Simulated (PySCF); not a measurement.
## Electronic structure of C2H9FSi4 (SMILES C=C[Si]1(F)[SiH2][SiH2][SiH2]1) in real space

```xyz
16

C    -3.2825    0.3840    0.2949
C    -2.0427    0.1340    0.6931
Si   -0.5293    0.1500   -0.4182
F    -1.1328    0.5291   -1.8932
Si    1.3153    1.5274    0.1044
Si    2.7164   -0.3655   -0.0744
Si    0.8657   -1.7513   -0.5554
H    -4.1274    0.3646    0.9669
H    -3.5026    0.6223   -0.7331
H    -1.8692   -0.0995    1.7371
H     1.5999    2.6565   -0.7903
H     1.2629    2.1639    1.4293
H     3.7496   -0.2996   -1.1177
H     3.4939   -0.7118    1.1247
H     0.8925   -2.4901   -1.8246
H     0.5829   -2.8051    0.4309
```

Geometry: GFN2-xTB.

The calculation used PySCF 2.14.0, PBE0/pcSseg-1, SCF density, gas phase, non-relativistic.

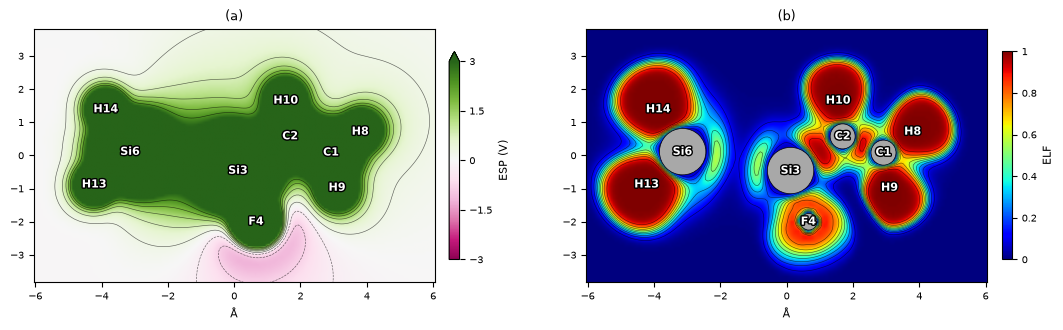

Figure 1. (a) molecular electrostatic potential; (b) ELF on the plane of atoms C1, C2 and H10. Grey discs cover the atomic cores in the ELF map.

> What does the map show?

- Atoms in the plane: C, Si, F and H.
- C–C (1.33 Å): the ELF peaks at about 0.95 between the atoms: a multiple bond.
- Si–F (1.64 Å): the ELF peaks at about 0.85 in the valence shell of F, 0.6 Å from its nucleus, and is about 0.50 at the midpoint.
- C–Si (1.88 Å): the ELF peaks at about 0.95 between the atoms, as expected for localised, covalent bonding.
- C–H (1.08 Å): the ELF climbs to about 1 towards the hydrogen, as it does in any bond to H: a covalent bond by its length.
- Si–H (1.47 Å): the ELF climbs to about 1 towards the hydrogen.
- The ELF also peaks beside F4, away from the bonds: lone-pair regions.
- In this plane, outside the dense part of the molecule, the potential is most negative (−1.2 V) near F4.

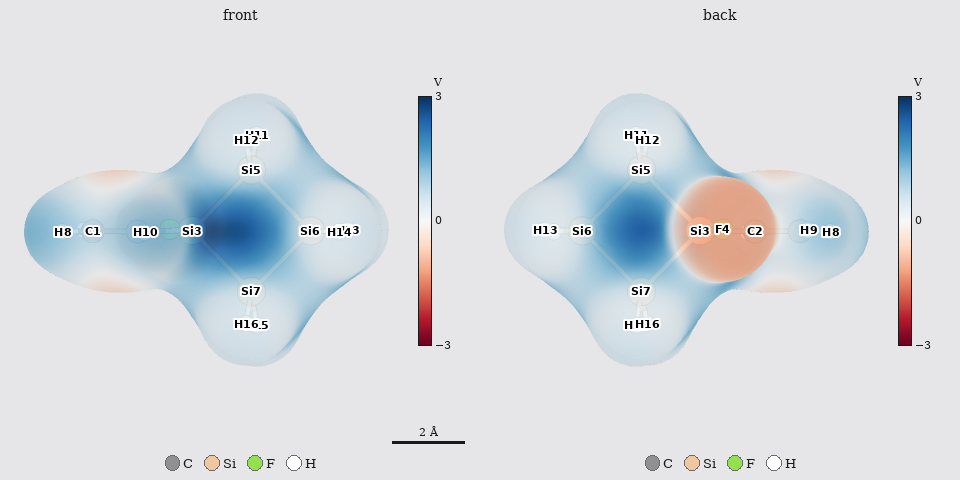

Figure 2. The electrostatic potential painted on the density surface at 0.004 e/bohr³, seen from the front and from behind; red is negative and blue positive.

> Describe the electrostatic potential map.

The most negative region (about −1.2 V) lies over F4, the most positive (about +2.7 V) over Si3.

> What dipole moment does the calculation give?

Its dipole moment is 1.49 D.

The PBE0/pcSseg-1 NMR shielding run behind this (16 atoms in its input) took 20 s of wall time on one thread of AMD EPYC 9R45, with a peak memory of 0.85 GiB. The host was shared with other jobs.
